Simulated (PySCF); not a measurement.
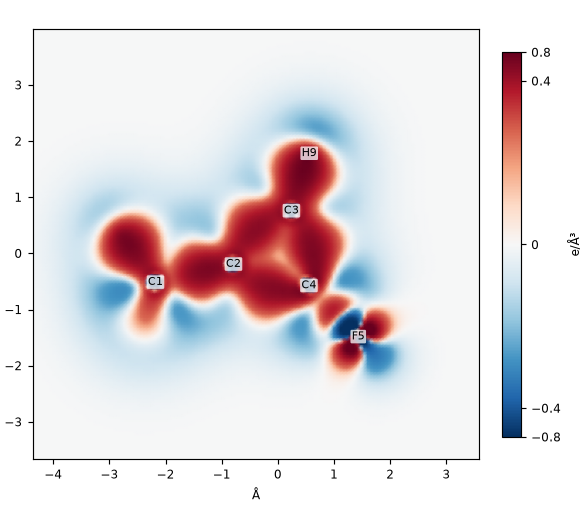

*C$_{4}$H$_{4}$F, charge +1, SMILES `Cc1[cH+]c1F`. Deformation density (molecule less spherical, spin-averaged free atoms) in the plane of C1, C2, C3, C4, F5 and H9; colour scale in e/Å³, logarithmic beyond ±0.1; red: gain, blue: loss.*

Computed with PySCF, TPSS/def2-SVP, geometry: GFN2-xTB. No frequency check shows the geometry to be a minimum.

Geometry (Å), atoms numbered from 1:

```
C1       1.9276   -0.4726    0.0058
C2       0.6349    0.1283    0.0022
C3      -0.1788    1.2708   -0.0004
C4      -0.7591    0.0325   -0.0003
F5      -1.8062   -0.6771    0.0002
H6       2.0871   -0.9822   -0.9533
H7       1.9786   -1.2727    0.7514
H8       2.7214    0.2573    0.1575
H9      -0.2781    2.3378   -0.0004
```

Describe the bonding that the map shows.

C3–H9: +0.76 e/Å³ at the bond critical point (bond length 1.07 Å, Mayer order 1.0). C3–C4: +0.53 e/Å³ at the bond critical point (bond length 1.37 Å, Mayer order 1.3). C2–C4: +0.47 e/Å³ at the bond critical point (bond length 1.40 Å, Mayer order 1.2). C1–C2: +0.47 e/Å³ at the bond critical point (bond length 1.43 Å, Mayer order 1.2). C2–C3: +0.46 e/Å³ at the bond critical point (bond length 1.40 Å, Mayer order 1.1). C4–F5: +0.14 e/Å³ at the bond critical point (bond length 1.26 Å, Mayer order 1.3). In all, 1.7 electrons gather in the regions of gain relative to the promolecule of neutral atoms (the regions of loss give up this much and the cation's charge besides). A small or negative value marks a very polar bond, one between electron-rich atoms, whose free-atom densities already overlap strongly, a long bond to a heavier atom, or a closed-shell contact such as a hydrogen bond.

The PySCF run behind this (9 atoms in its input) took 22 s of wall time on one thread of Intel Xeon Platinum 8259CL (Skylake/Cascade Lake). The host was shared, so the time is rough.
